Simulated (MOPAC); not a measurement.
**CH2BCl2F (SMILES FB(Cl)CCl) at MNDOD**

Aim: a geometry optimisation of CH2BCl2F. 

The calculation is run with MOPAC 23.2.5.

12 further runs of the same task are left out: 1 that didn't finish, 11 set aside as unsound or not needed.

**1. The structure to begin with**

CH2BCl2F: 7 atoms, total charge 0, spin state singlet. As SMILES, `FB(Cl)CCl`. All atoms were displaced at random from a relaxed shape. The run starts from this shape.

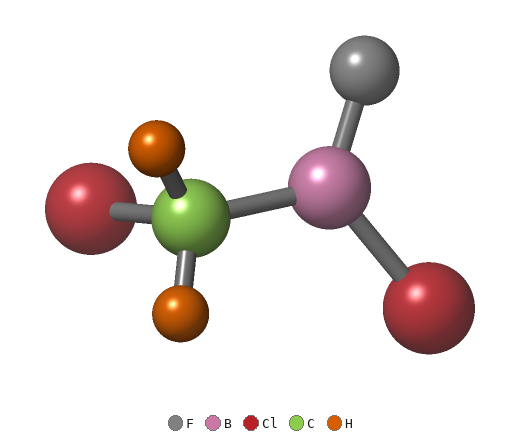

The structure, seen from a chosen angle (fluorine grey, boron pink, chlorine red, carbon green, hydrogen orange).

**2. A structure relaxation at MNDOD**

run.mop

```
GRADIENTS CYCLES=300 EF MULLIK GNORM=0.02 DISP CHARGE=0 MNDOD AUX(PRECISION=6) THREADS=1


F      1.441711 1    -0.765968 1     1.009178 1
B      0.360900 1    -0.774356 1     0.301278 1
Cl    -0.232260 1    -2.270581 1    -0.359825 1
C     -0.365759 1     0.620559 1    -0.009716 1
Cl     0.493164 1     1.196338 1    -1.496638 1
H     -0.218158 1     1.364573 1     0.749663 1
H     -1.412308 1     0.524572 1    -0.271624 1
```

Started as:

```sh
$ mopac run.mop
```

run.out:

```text
MOPAC v23.2.5
MNDOD CALCULATION RESULTS
[...]
 *  GNORM      - EXIT WHEN GRADIENT NORM DROPS BELOW 0.020
[...]
           Empirical Formula: C H2 F B Cl2  =     7 atoms
      MOLECULAR POINT GROUP   :   C1
[...]
 CYCLE:     1 TIME:   0.008 TIME LEFT:  2.00D  GRAD.:    83.951 HEAT: -135.5241
[...]
 CYCLE:    78 TIME:   0.000 TIME LEFT:  2.00D  GRAD.:     0.031 HEAT: -139.1710
[...]
     SCF FIELD WAS ACHIEVED
[...]
                              SUM =       -139.17096 KCAL/MOL = FINAL HEAT OF FORMATION
          TOTAL ENERGY            =      -1239.09151 EV
          ELECTRONIC ENERGY       =      -3184.19824 EV
          CORE-CORE REPULSION     =       1945.10672 EV
          COSMO AREA              =        122.37 SQUARE ANGSTROMS
          COSMO VOLUME            =        110.70 CUBIC ANGSTROMS
          GRADIENT NORM           =          0.03060          =       0.01157 PER ATOM
          IONIZATION POTENTIAL    =         11.011760 EV
          HOMO LUMO ENERGIES (EV) =        -11.012  0.249
          NO. OF FILLED LEVELS    =         15
          MOLECULAR WEIGHT        =        114.7412         POINT GROUP:  C1
[...]
                             CARTESIAN COORDINATES
   1    F        0.946040153    -1.063627364     1.544064205
   2    B        0.412116849    -0.752511902     0.385971421
   3   Cl        0.073544453    -2.116291919    -0.630206363
   4    C        0.073020539     0.750924609     0.009189079
   5   Cl        0.009694884     1.077447115    -1.741944327
   6    H        0.824911524     1.452518779     0.440714013
   7    H       -0.932103084     0.997431514     0.430907111
           Empirical Formula: C H2 F B Cl2  =     7 atoms
      MOLECULAR POINT GROUP   :   C1
[...]
              NET ATOMIC CHARGES AND DIPOLE CONTRIBUTIONS
  ATOM NO.   TYPE          CHARGE      No. of ELECS.   s-Pop       p-Pop       d-Pop
    1          F          -0.140936        7.1409     1.81888     5.32206
    2          B           0.112745        2.8873     1.14294     1.74431
    3         Cl          -0.000787        7.0008     1.93314     5.03085     0.03680
    4          C           0.048759        3.9512     1.23594     2.71530
    5         Cl          -0.128130        7.1281     1.94971     5.13294     0.04547
    6          H           0.052072        0.9479     0.94793
    7          H           0.056278        0.9437     0.94372
 DIPOLE           X         Y         Z       TOTAL
 POINT-CHG.    -0.452     0.466     0.467     0.800
 HYBRID         0.116     0.216     0.599     0.647
 SUM           -0.336     0.682     1.066     1.309
[...]
 * JOB ENDED NORMALLY *
[...]
```

Wall time 0.3 s (1 thread of Arm Neoverse V1, shared host).

The path in brief:

```csv
step,energy from the first frame kept (eV),largest force (eV/Å)
0,0.0000,2.1925
4,-0.1210,0.5328
8,-0.1425,0.3598
12,-0.1502,0.0552
16,-0.1504,0.0053
20,-0.1504,0.0043
24,-0.1507,0.0386
28,-0.1518,0.0843
32,-0.1527,0.1340
36,-0.1539,0.0293
40,-0.1554,0.0322
44,-0.1562,0.0829
48,-0.1569,0.0326
52,-0.1575,0.0371
56,-0.1578,0.0153
60,-0.1579,0.0596
64,-0.1581,0.0190
68,-0.1581,0.0019
72,-0.1581,0.0009
76,-0.1581,0.0009
77,-0.1581,0.0009
```

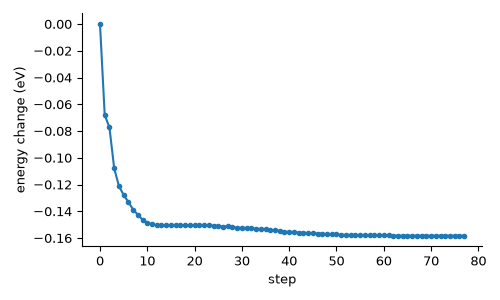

Energy along the run.

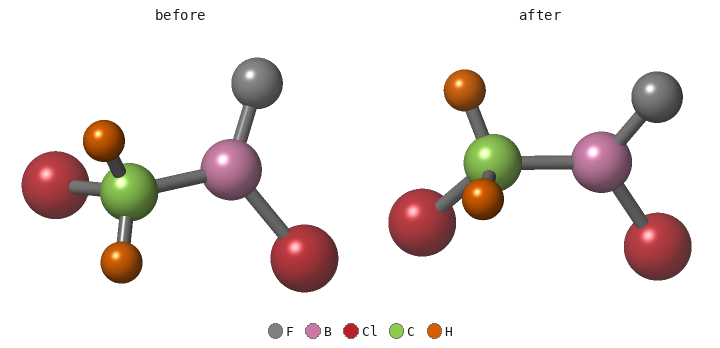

Before and after, at one scale.

After the run. Bond lengths: F1–B2 1.313 Å, B2–Cl3 1.734 Å, B2–C4 1.587 Å, C4–Cl5 1.782 Å, C4–H6 1.115 Å, C4–H7 1.118 Å. Angles: F1–B2–Cl3 114.2°, F1–B2–C4 121.4°, Cl3–B2–C4 124.4°, B2–C4–Cl5 114.5°, B2–C4–H6 111.1°, B2–C4–H7 108.2°, Cl5–C4–H6 106.8°, Cl5–C4–H7 107.4°, H6–C4–H7 108.8°.

**3. Summary of results**

At MNDOD:

| quantity | value |
| --- | --- |
| total energy at the end | -45.53577 Eh |
| dipole moment | 1.31 D |
| HOMO energy | -11.01 eV |
| LUMO energy | 0.25 eV |
| HOMO–LUMO gap | 11.26 eV |
| heat of formation | -139.2 kcal/mol |

What this shows: At the final geometry: Bond lengths: F1–B2 1.313 Å, B2–Cl3 1.734 Å, B2–C4 1.587 Å, C4–Cl5 1.782 Å, C4–H6 1.115 Å, C4–H7 1.118 Å. Angles: F1–B2–Cl3 114.2°, F1–B2–C4 121.4°, Cl3–B2–C4 124.4°, B2–C4–Cl5 114.5°, B2–C4–H6 111.1°, B2–C4–H7 108.2°, Cl5–C4–H6 106.8°, Cl5–C4–H7 107.4°, H6–C4–H7 108.8°. The optimisation took 77 steps and changed the energy by -0.158 eV. Mulliken charges run from -0.23 on F1 to +0.13 on B2.
